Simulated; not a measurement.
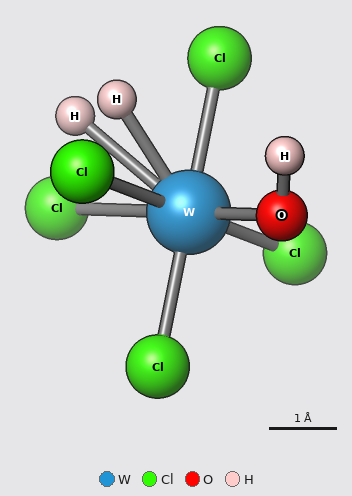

Figure 1. The starting structure (ball-and-stick view, seen at a tilt). Sticks mark near contacts.

## WH3Cl5O: geometry relaxation

System: WH3Cl5O.
Method: RHF/def2-SVP.

The input holds or restrains some coordinates. It belongs to a series of runs on one base structure; here: pulled along the bonds that form and break, towards end A.

## The program's output
```
The last accepted step is kept in [file] (removed where the run ends without a failure and the disk answers)
Engine: dft, aarch64-unknown-linux-gnu
Functional definition: HF
  exchange = exact_x
  correlation = 0
1513 factors; integrals over basis functions are off by at most 3.7e-4 eV
mean field evaluation 1: about -66369.5932 eV, gradient 7.5e1 eV
mean field evaluation 2: about -66369.8918 eV, gradient 7.5e1 eV
mean field evaluation 4: about -66384.1925 eV, gradient 1.5e1 eV
mean field evaluation 8: about -66384.8740 eV, gradient 1.5e0 eV
mean field evaluation 16: about -66384.9925 eV, gradient 8.4e-3 eV
mean field evaluation 32: about -66357.4868 eV, gradient 5.3e1 eV
mean field evaluation 64: about -66384.7002 eV, gradient 1.3e0 eV
mean field evaluation 96: about -66368.3272 eV, gradient 4.8e1 eV
mean field evaluation 128: about -66379.1418 eV, gradient 1.5e1 eV
mean field evaluation 160: about -66363.3578 eV, gradient 2.3e1 eV
mean field evaluation 192: about -66374.6832 eV, gradient 5.6e1 eV
mean field evaluation 224: about -66384.1590 eV, gradient 3.1e0 eV
mean field evaluation 256: about -66370.7809 eV, gradient 5.2e1 eV
mean field evaluation 288: about -66371.3752 eV, gradient 4.9e1 eV
mean field evaluation 320: about -66378.3958 eV, gradient 1.6e1 eV
mean field evaluation 352: about -66348.4082 eV, gradient 6.4e1 eV
mean field -66384.99251229 eV, -2439.6034774626 hartree, gradient 1.8e-5 eV, S^2 0.000000; 0 other end points of the search recorded, 0 dependent functions left out
the calculation of the forces begins
reference -66384.99251229 eV, -2439.6034774626 hartree; 55, 55 occupied and 96, 96 virtual orbitals, 1513 factors
relax step   1: F+E_penalty+E_count = -66384.99251229 eV  Δ(F+E_penalty+E_count) = +0.000e0 eV  max|allowed force component| = 2.764e0 eV/Å  E_restraint = 22.09712360 eV  max|allowed force component, restraints' pulls added| = 2.172e1 eV/Å  Δτ_max = 0.0000 Å  (425 SCF iters, accepted)
  distance W 0 - H 8 = 2.0200 Å
  distance H 9 - Cl 1 = 1.9475 Å
  distance W 0 - Cl 1 = 2.7400 Å
  distance H 9 - H 8 = 1.0514 Å
these checks for a lower state are left out or cut short: starts, cluster_reference, orbital_swaps, neighbouring_geometries, increment
1513 factors; integrals over basis functions are off by at most 4.9e-4 eV
mean field -66385.35528782 eV, -2439.6168092173 hartree, gradient 2.2e-5 eV, S^2 0.000000; 0 other end points of the search recorded, 0 dependent functions left out
[... from here on the field's lines of each further geometry are left out, up to the last ...]
relax step   2: F+E_penalty+E_count = -66385.35528782 eV  Δ(F+E_penalty+E_count) = -3.628e-1 eV  max|allowed force component| = 4.649e0 eV/Å  E_restraint = 9.15196888 eV  max|allowed force component, restraints' pulls added| = 1.500e1 eV/Å  Δτ_max = 0.1948 Å  (73 SCF iters, accepted)
relax step   3: F+E_penalty+E_count = -66386.51604207 eV  Δ(F+E_penalty+E_count) = -1.161e0 eV  max|allowed force component| = 4.133e0 eV/Å  E_restraint = 2.52546425 eV  max|allowed force component, restraints' pulls added| = 8.647e0 eV/Å  Δτ_max = 0.1947 Å  (59 SCF iters, accepted)
relax step   4: F+E_penalty+E_count = -66387.70389186 eV  Δ(F+E_penalty+E_count) = -1.188e0 eV  max|allowed force component| = 6.167e0 eV/Å  E_restraint = 0.27997932 eV  max|allowed force component, restraints' pulls added| = 6.382e0 eV/Å  Δτ_max = 0.1947 Å  (49 SCF iters, accepted)
relax step   5: F+E_penalty+E_count = -66388.86773976 eV  Δ(F+E_penalty+E_count) = -1.164e0 eV  max|allowed force component| = 4.904e0 eV/Å  E_restraint = 0.02216324 eV  max|allowed force component, restraints' pulls added| = 5.434e0 eV/Å  Δτ_max = 0.1975 Å  (46 SCF iters, accepted)
relax step   6: F+E_penalty+E_count = -66389.57820687 eV  Δ(F+E_penalty+E_count) = -7.105e-1 eV  max|allowed force component| = 1.917e0 eV/Å  E_restraint = 0.09518182 eV  max|allowed force component, restraints' pulls added| = 1.410e0 eV/Å  Δτ_max = 0.1944 Å  (48 SCF iters, accepted)
relax step   7: F+E_penalty+E_count = -66389.84551671 eV  Δ(F+E_penalty+E_count) = -2.673e-1 eV  max|allowed force component| = 1.506e0 eV/Å  E_restraint = 0.09363028 eV  max|allowed force component, restraints' pulls added| = 6.266e-1 eV/Å  Δτ_max = 0.2000 Å  (47 SCF iters, accepted)
relax step   8: F+E_penalty+E_count = -66389.95648413 eV  Δ(F+E_penalty+E_count) = -1.110e-1 eV  max|allowed force component| = 1.250e0 eV/Å  E_restraint = 0.07590210 eV  max|allowed force component, restraints' pulls added| = 4.812e-1 eV/Å  Δτ_max = 0.1998 Å  (45 SCF iters, accepted)
relax step   9: F+E_penalty+E_count = -66389.96638521 eV  Δ(F+E_penalty+E_count) = -9.901e-3 eV  max|allowed force component| = 1.459e0 eV/Å  E_restraint = 0.06246553 eV  max|allowed force component, restraints' pulls added| = 4.371e-1 eV/Å  Δτ_max = 0.2000 Å  (47 SCF iters, accepted)
relax step  10: F+E_penalty+E_count = -66389.97884635 eV  Δ(F+E_penalty+E_count) = -1.246e-2 eV  max|allowed force component| = 1.431e0 eV/Å  E_restraint = 0.06758797 eV  max|allowed force component, restraints' pulls added| = 2.190e-1 eV/Å  Δτ_max = 0.0679 Å  (45 SCF iters, accepted)
the calculation of the forces begins
reference -66389.98389953 eV, -2439.7869075605 hartree; 55, 55 occupied and 96, 96 virtual orbitals, 1513 factors
relax step  11: F+E_penalty+E_count = -66389.98389953 eV  Δ(F+E_penalty+E_count) = -5.053e-3 eV  max|allowed force component| = 1.346e0 eV/Å  E_restraint = 0.06918114 eV  max|allowed force component, restraints' pulls added| = 1.285e-1 eV/Å  Δτ_max = 0.0363 Å  (46 SCF iters, accepted)
  distance W 0 - H 8 = 2.9538 Å
  distance H 9 - Cl 1 = 2.5842 Å
  distance W 0 - Cl 1 = 2.3608 Å
  distance H 9 - H 8 = 0.7092 Å
1513 factors; integrals over basis functions are off by at most 7.3e-4 eV
mean field evaluation 480: about -66381.4151 eV, gradient 5.4e0 eV
```

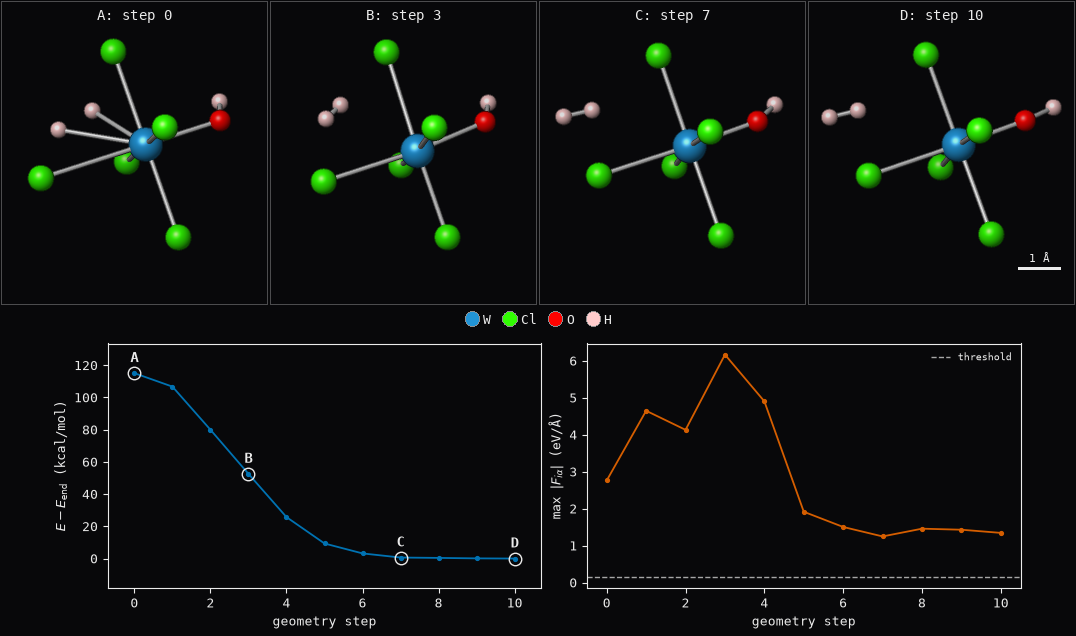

Figure 2. Frames of the restrained relaxation (ball-and-stick view, seen at a tilt) above the curves, on which the letters mark them (the first geometry is step 0 here and step 1 in the log).

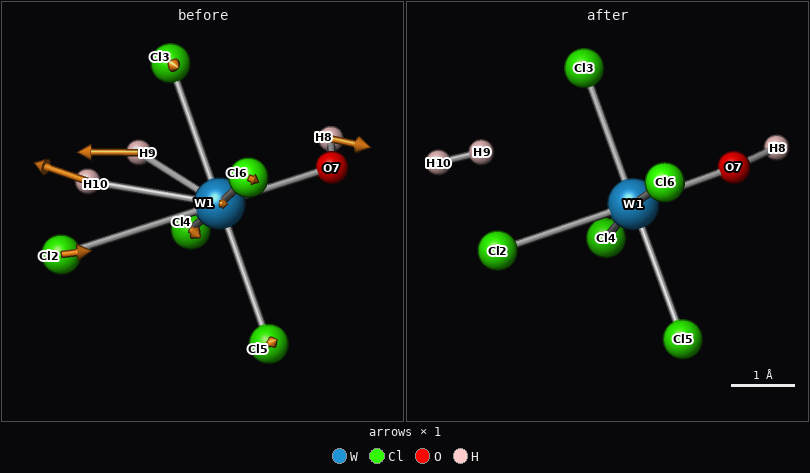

Figure 3. Before (left) and after (right) the restrained relaxation, at one scale (ball-and-stick view, seen at a tilt). The orange arrows give the displacements, at true length. The largest move after the best rigid fit is that of H10, 1.05 Å. Largest moves by element: H 1.05 Å, Cl 0.51 Å, W 0.15 Å, O 0.07 Å. Among the contacts that change: W1–H10 2.299 → 3.479 Å, W1–H9 2.020 → 2.954 Å, W1–Cl2 2.740 → 2.361 Å, H9–H10 1.051 → 0.709 Å. New bonds form: H9–H10 (1.05 → 0.71 Å). Bonds break: W1–H9 (2.02 → 2.95 Å). Among the angles that change: W1–O7–H8 109.5° → 160.1°, Cl3–W1–Cl4 90.0° → 96.8°, Cl3–W1–Cl5 180.0° → 174.2°. Over 10 geometry steps the energy falls by 115.1 kcal/mol. The largest force component goes from 2.8 to 1.3 eV/Å. (Atoms are counted from 1 in the order of the input.)

```
mean field -66389.98389953 eV, -2439.7869075605 hartree, gradient 2.4e-5 eV, S^2 0.000000; 1 other end points of the search recorded, 0 dependent functions left out
the calculation of the forces begins
reference -66389.98389953 eV, -2439.7869075605 hartree; 55, 55 occupied and 96, 96 virtual orbitals, 1513 factors
Total energy: -66389.98389953 eV, -2439.7869075605 hartree
Atom 0 at    -0.061658    -0.068393    -0.102127 Å, force    -0.612834    -0.612254     0.359424 eV/Å
Atom 1 at    -0.062123    -0.011994     2.258024 Å, force    -0.325735    -0.334797    -0.866024 eV/Å
Atom 2 at     2.247620    -0.206321    -0.080412 Å, force    -0.001313     0.027988    -0.006114 eV/Å
Atom 3 at    -0.199256     2.252493    -0.108679 Å, force     0.027969    -0.014600    -0.001829 eV/Å
Atom 4 at    -2.383063    -0.157485    -0.072080 Å, force     0.000823     0.001727    -0.001938 eV/Å
Atom 5 at    -0.130687    -2.384209    -0.092261 Å, force     0.003584     0.007424     0.016721 eV/Å
Atom 6 at    -0.012225     0.025693    -1.898455 Å, force     0.017737     0.065173    -0.128464 eV/Å
Atom 7 at     0.105389     0.381163    -2.772157 Å, force    -0.021633    -0.047834     0.109232 eV/Å
Atom 8 at     1.694067     1.697091     1.487023 Å, force     0.463947     0.406603    -0.826730 eV/Å
Atom 9 at     1.771236     1.807762     2.183223 Å, force     0.447456     0.500570     1.345722 eV/Å
Dipole moment:     0.115630     0.149138    -0.817369 e Å
```

## Trajectory as extended XYZ (Å, eV, eV/Å), 11 frames, from step=1 to step=11
```
10
Properties=species:S:1:pos:R:3:forces:R:3 step=1 energy=-66384.99251
W     0.0000    0.0000    0.0000   -0.0324  -0.6861   0.1430
Cl    0.0000    0.0000    2.7400    0.6194   0.6520  -1.3336
Cl    2.3900    0.0000    0.0000    1.8742  -1.1008  -1.1191
Cl    0.0000    2.3900    0.0000   -1.2005   2.3534  -1.3908
Cl   -2.3900    0.0000    0.0000    1.5769   0.1127   0.2962
Cl    0.0000   -2.3900    0.0000    0.0695   1.6717   0.1998
O     0.0000    0.0000   -1.9400    1.8116   2.7637   2.3026
H     0.5278    0.7924   -2.2771   -1.5020  -2.3140   0.3829
H     1.3275    1.3829    0.6370   -1.1756  -1.1819   0.4881
H     1.1140    1.1605    1.6422   -2.0411  -2.2705   0.0309
10
Properties=species:S:1:pos:R:3:forces:R:3 step=2 energy=-66385.35529
W    -0.1046   -0.1144    0.0345    2.3452   2.1291  -0.0891
Cl   -0.0739   -0.0769    2.7027   -0.8652  -0.8607  -2.1800
Cl    2.3984   -0.0113   -0.0113   -0.0635  -2.3706  -1.8479
Cl   -0.0112    2.4021   -0.0138   -2.7054   0.3007  -2.3226
Cl   -2.3835    0.0001    0.0038    0.9422  -0.1003   0.1241
Cl   -0.0003   -2.3835    0.0027   -0.1197   0.9541   0.0216
O     0.0094    0.0153   -1.9095    0.6218   1.1496   3.0388
H     0.5191    0.7786   -2.2733   -0.9388  -1.4037   0.4247
H     1.4349    1.4973    0.7524   -0.4259  -0.7861   4.6487
H     1.1809    1.2284    1.5138    1.2094   0.9881  -1.8182
10
Properties=species:S:1:pos:R:3:forces:R:3 step=3 energy=-66386.51604
W    -0.1638   -0.1789    0.0660    2.6025   2.7605  -1.9935
Cl   -0.1568   -0.1625    2.6301   -0.1754  -0.1490  -2.8117
Cl    2.3858   -0.0583   -0.0456   -1.3083  -1.7484  -0.9288
Cl   -0.0651    2.3940   -0.0568   -1.9766  -1.1557  -1.2608
Cl   -2.3731   -0.0029    0.0038   -0.2962  -0.1213   0.1277
Cl   -0.0034   -2.3733    0.0011   -0.1088  -0.4595   0.0080
O     0.0106    0.0216   -1.8646    0.1277   0.4338   2.9701
H     0.5080    0.7626   -2.2648   -0.7002  -1.0401   0.5480
H     1.5353    1.5946    0.8879    2.0046   1.8610  -0.7918
H     1.2919    1.3389    1.4450   -0.1694  -0.3814   4.1327
10
Properties=species:S:1:pos:R:3:forces:R:3 step=4 energy=-66387.70389
W    -0.1901   -0.2047    0.0424    2.5382   2.6955  -1.7435
Cl   -0.1976   -0.2029    2.4973    0.1251   0.1684  -2.1116
Cl    2.3304   -0.1154   -0.0675   -1.4524  -0.9873  -0.3252
Cl   -0.1278    2.3387   -0.0883   -1.0804  -1.3954  -0.4994
Cl   -2.3878   -0.0116    0.0038   -0.8603  -0.2206   0.0115
Cl   -0.0116   -2.3888   -0.0041   -0.2017  -1.0210  -0.1025
O    -0.0013    0.0133   -1.8401    0.0047   0.2336   2.1216
H     0.4933    0.7420   -2.2498   -0.5535  -0.8132   0.3435
H     1.6503    1.7093    0.9952    3.0105   3.0768  -3.8613
H     1.4116    1.4560    1.5131   -1.5303  -1.7368   6.1670
10
Properties=species:S:1:pos:R:3:forces:R:3 step=5 energy=-66388.86774
W    -0.1765   -0.1897    0.0077    1.4994   1.5387  -0.6862
Cl   -0.2066   -0.2077    2.3859    0.2757   0.3217  -1.0928
Cl    2.2665   -0.1771   -0.0830   -0.9579  -0.3593  -0.0157
Cl   -0.1905    2.2707   -0.1128   -0.3896  -0.9204  -0.0872
Cl   -2.3985   -0.0333   -0.0054   -0.9066  -0.3691  -0.0797
Cl   -0.0325   -2.4010   -0.0240   -0.3502  -0.9739  -0.1775
O    -0.0171    0.0038   -1.8237    0.1024   0.2362   0.6567
H     0.4725    0.7137   -2.2516   -0.3744  -0.5234  -0.0256
H     1.7297    1.7938    1.0719    2.0738   2.2242  -3.3958
H     1.5223    1.5627    1.6372   -0.9726  -1.1748   4.9039
10
Properties=species:S:1:pos:R:3:forces:R:3 step=6 energy=-66389.57821
W    -0.1461   -0.1584   -0.0108    0.1712   0.1941   0.0184
Cl   -0.1581   -0.1521    2.3526    0.1780   0.2167  -0.9062
Cl    2.2198   -0.2305   -0.0957   -0.3429  -0.0771   0.1564
Cl   -0.2455    2.2243   -0.1376   -0.0689  -0.3487   0.1570
Cl   -2.4181   -0.0977   -0.0346   -0.3808  -0.3930   0.0041
Cl   -0.0949   -2.4198   -0.0692   -0.3743  -0.3915  -0.0665
O    -0.0168    0.0071   -1.8223   -0.0783  -0.1352   0.0680
H     0.4521    0.6854   -2.2904   -0.0118   0.0270  -0.4445
H     1.7534    1.8376    1.1259    0.7854   0.9425  -0.9041
H     1.6233    1.6398    1.7843    0.1223  -0.0349   1.9173
10
Properties=species:S:1:pos:R:3:forces:R:3 step=7 energy=-66389.84552
W    -0.1128   -0.1238   -0.0482   -0.4282  -0.4367   0.1850
Cl   -0.1056   -0.0890    2.3169   -0.0346  -0.0346  -0.8957
Cl    2.2202   -0.2301   -0.0746   -0.2023   0.0123  -0.0210
Cl   -0.2415    2.2264   -0.1045    0.0208  -0.3301  -0.1224
Cl   -2.4088   -0.1369   -0.0594   -0.1751  -0.2010   0.0874
Cl   -0.1350   -2.4099   -0.1015   -0.1870  -0.1495   0.0638
O    -0.0446   -0.0387   -1.8745    0.1052   0.1749   0.4027
H     0.3545    0.6022   -2.4438    0.0457   0.1132  -0.4608
H     1.7449    1.8071    1.2448    0.6064   0.6655  -0.7449
H     1.6980    1.7287    1.9468    0.2492   0.1860   1.5060
10
Properties=species:S:1:pos:R:3:forces:R:3 step=8 energy=-66389.95648
W    -0.0920   -0.1093   -0.0834   -0.7159  -0.6998  -0.0852
Cl   -0.0577   -0.0308    2.2777   -0.2246  -0.2080  -0.8925
Cl    2.2186   -0.2054   -0.1098    0.0819  -0.0533   0.0449
Cl   -0.1974    2.2106   -0.1709   -0.0363   0.1017   0.0607
Cl   -2.4047   -0.1686   -0.0286   -0.0089   0.0062   0.0040
Cl   -0.1584   -2.4085   -0.0768    0.0184  -0.0535  -0.0136
O    -0.0445   -0.0274   -1.9098    0.2894   0.4812  -0.0898
H     0.2643    0.5503   -2.6144   -0.2826  -0.4745   0.4287
H     1.6820    1.7323    1.4066    0.4531   0.4980  -0.7071
H     1.7590    1.7926    2.1115    0.4256   0.4020   1.2499
10
Properties=species:S:1:pos:R:3:forces:R:3 step=9 energy=-66389.96639
W    -0.0796   -0.0952   -0.0990   -0.3614  -0.1605   0.5360
Cl   -0.0628   -0.0148    2.2646   -0.3084  -0.3406  -0.8704
Cl    2.2361   -0.2243   -0.0518   -0.0439  -0.0258  -0.0548
Cl   -0.2201    2.2383   -0.0941   -0.0060  -0.0618  -0.0025
Cl   -2.3924   -0.1650   -0.0496   -0.0687  -0.0626  -0.0613
Cl   -0.1429   -2.3974   -0.0890   -0.0422  -0.1158  -0.0355
O     0.0065    0.0514   -1.8883   -0.1237  -0.2688   0.0992
H     0.1647    0.4304   -2.7397    0.0452   0.1185  -0.1725
H     1.6828    1.7195    1.4261    0.4164   0.4708  -0.8975
H     1.7770    1.7930    2.1230    0.4927   0.4468   1.4594
10
Properties=species:S:1:pos:R:3:forces:R:3 step=10 energy=-66389.97885
W    -0.0608   -0.0617   -0.0926   -0.7159  -0.8043   0.2006
Cl   -0.0696   -0.0212    2.2663   -0.2855  -0.2851  -0.8555
Cl    2.2457   -0.2022   -0.0740    0.0114   0.0175  -0.0199
Cl   -0.2005    2.2550   -0.1010    0.0124   0.0015  -0.0296
Cl   -2.3823   -0.1615   -0.0795   -0.0150   0.0406   0.0471
Cl   -0.1352   -2.3805   -0.1015    0.0356   0.0182   0.0636
O    -0.0205    0.0148   -1.8939    0.0915   0.1430   0.0656
H     0.1198    0.3825   -2.7568   -0.0224  -0.0215  -0.0166
H     1.6966    1.7272    1.4670    0.4362   0.4846  -0.8866
H     1.7760    1.7835    2.1681    0.4517   0.4055   1.4314
10
Properties=species:S:1:pos:R:3:forces:R:3 step=11 energy=-66389.98390
W    -0.0617   -0.0684   -0.1021   -0.6128  -0.6123   0.3594
Cl   -0.0621   -0.0120    2.2580   -0.3257  -0.3348  -0.8660
Cl    2.2476   -0.2063   -0.0804   -0.0013   0.0280  -0.0061
Cl   -0.1993    2.2525   -0.1087    0.0280  -0.0146  -0.0018
Cl   -2.3831   -0.1575   -0.0721    0.0008   0.0017  -0.0019
Cl   -0.1307   -2.3842   -0.0923    0.0036   0.0074   0.0167
O    -0.0122    0.0257   -1.8985    0.0177   0.0652  -0.1285
H     0.1054    0.3812   -2.7722   -0.0216  -0.0478   0.1092
H     1.6941    1.6971    1.4870    0.4639   0.4066  -0.8267
H     1.7712    1.8078    2.1832    0.4475   0.5006   1.3457
```

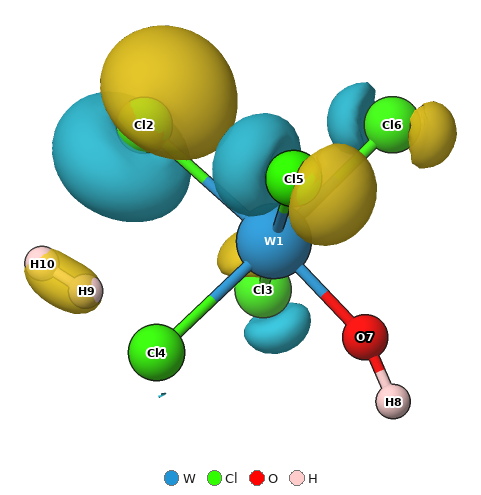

Figure 4. One frontier orbital at ±0.15 Å⁻³ᐟ² (yellow and cyan are the two phases), seen at a tilt. The HOMO−1, at −12.11 eV.

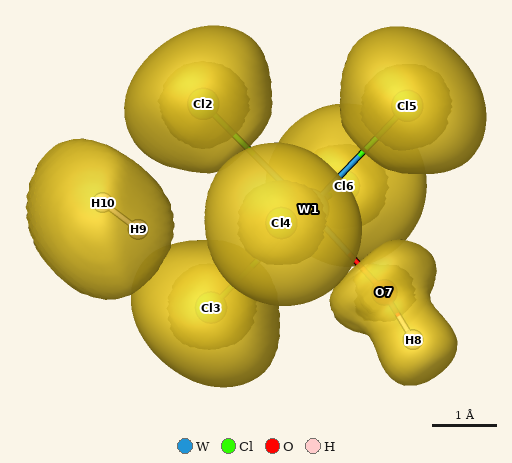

Figure 5. Isosurface of the ELF at 0.75 (yellow), seen at a tilt. Only the valence region is drawn (cores and ρ < 0.01 e/Å³ removed). Values along the shortest contacts: W1···H9 (2.95 Å): the ELF is only about 0 between them (a non-bonded, intermolecular contact). W–O (1.80 Å): the ELF peaks at about 0.80 in the valence shell of O, 0.6 Å from its nucleus, and is about 0.25 at the midpoint.

This output came from the following input.

## Input
```yaml
crystal:
  periodic: [false, false, false]
  atoms:
    - { symbol: W, position_ang: [0.0, 0.0, 0.0] }
    - { symbol: Cl, position_ang: [0.0, 0.0, 2.74] }
    - { symbol: Cl, position_ang: [2.39, 0.0, 0.0] }
    - { symbol: Cl, position_ang: [0.0, 2.39, 0.0] }
    - { symbol: Cl, position_ang: [-2.39, 0.0, 0.0] }
    - { symbol: Cl, position_ang: [0.0, -2.39, 0.0] }
    - { symbol: O, position_ang: [0.0, 0.0, -1.94] }
    - { symbol: H, position_ang: [0.5278, 0.7924, -2.2771] }
    - { symbol: H, position_ang: [1.3275, 1.3829, 0.637] }
    - { symbol: H, position_ang: [1.114, 1.1605, 1.6422] }
basis:
  gaussian: { orbitals: def2-SVP }
hamiltonian:
  xc: hf
relax:
  f_tol: 0.15
  max_steps: 25
  restrain:
    - { distance: [0, 8], at: 2.92, k: 30.0 }
    - { distance: [9, 1], at: 2.57, k: 30.0 }
    - { distance: [0, 1], at: 2.39, k: 30.0 }
    - { distance: [9, 8], at: 0.66, k: 30.0 }
output:
  orbitals: {}
```

Command:
```bash
dft run input.yaml --threads 4 --pin off --max-ram 5120MiB --backend cpu --events-out ev --progress --plain --runs-dir out
```

## Results in brief

```json
{"quantity": "outcome", "value": "converged under the restraints of the input"}
{"quantity": "total energy", "value": "−66389.9839 eV"}
{"quantity": "mean-field energy", "value": "−66389.9839 eV"}
{"quantity": "largest force (length of the vector) at the end, held atoms and coordinates included", "value": "1.504 eV/Å"}
{"quantity": "hardware", "value": "4 threads of Arm Neoverse V1, 24 GiB of memory available, shared host"}
{"quantity": "wall time", "value": "46 s (CPU time 2.8 min)"}
{"quantity": "peak memory", "value": "0.56 GiB"}
```
